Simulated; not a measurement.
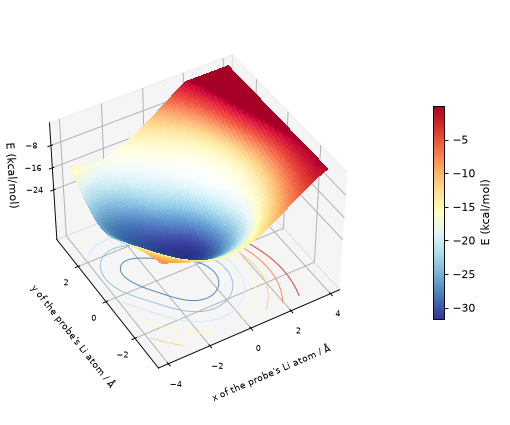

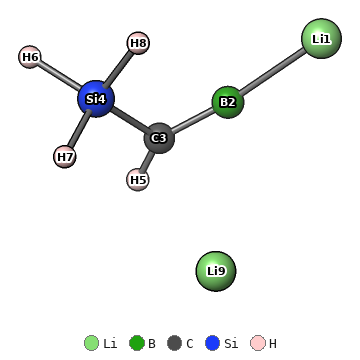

Energy landscape of CH₄BLiSi (SMILES [Li][B]=C[SiH3]) with the probe Li+. The probe is moved over a plane parallel to the molecule's main plane, 3.30 Å above it. The first coordinate is: x of the probe's Li atom; the second: y of the probe's Li atom. Nothing is relaxed (molecule and probe rigid). The scan uses an 11 × 9 grid. Points are written as (first, second). All energies are given in kcal/mol relative to molecule and probe far apart, each relaxed in its own basis (no counterpoise correction). The calculation used an electronic-structure code, RKS PBE-D4/def2-TZVP.

The picture shows a relief with its contours projected below, any walls above the top of the colour scale cut off. Between grid points the surface is interpolated. The second picture is the structure at the lowest point.

> Describe this landscape.

The lowest grid point is at (−0.78 Å, −0.78 Å) [nearest 1 C at 3.30 Å and 1 H at 3.38 Å], −31.4 kcal/mol from molecule and probe far apart, each relaxed in its own basis (no counterpoise correction). No other kind of well shows on this grid. The highest grid point, (3.90 Å, 2.34 Å), lies 38.4 kcal/mol above the lowest. Fitted over the points near the minimum, the curvatures are about 0.14 and 0.31 eV/Å² along the soft and the stiff direction.

The input of one point:

```yaml
crystal:
  periodic: [false, false, false]
  atoms:
    - { symbol: Li, position_ang: [2.339786, 0.406793, -4.8e-05] }
    - { symbol: B, position_ang: [0.410799, -0.452516, 0.000122] }
    - { symbol: C, position_ang: [-0.946463, -0.796843, -8.4e-05] }
    - { symbol: Si, position_ang: [-1.804122, 0.842567, 1.0e-05] }
    - { symbol: H, position_ang: [-1.536622, -1.711797, 0.000174] }
    - { symbol: H, position_ang: [-2.674469, 1.069204, -1.204622] }
    - { symbol: H, position_ang: [-2.675077, 1.068774, 1.204281] }
    - { symbol: H, position_ang: [-0.78911, 1.954567, 0.000429] }
    - { symbol: Li, position_ang: [-0.78, -0.78, 3.3] }
total_charge: 1
basis:
  gaussian: { orbitals: def2-TZVP }
hamiltonian:
  xc: pbe
  dispersion: d4
output:
  forces: true
```

The whole map (99 points run) took 10 min on 1 thread of Arm Neoverse V1, with other jobs on the host.
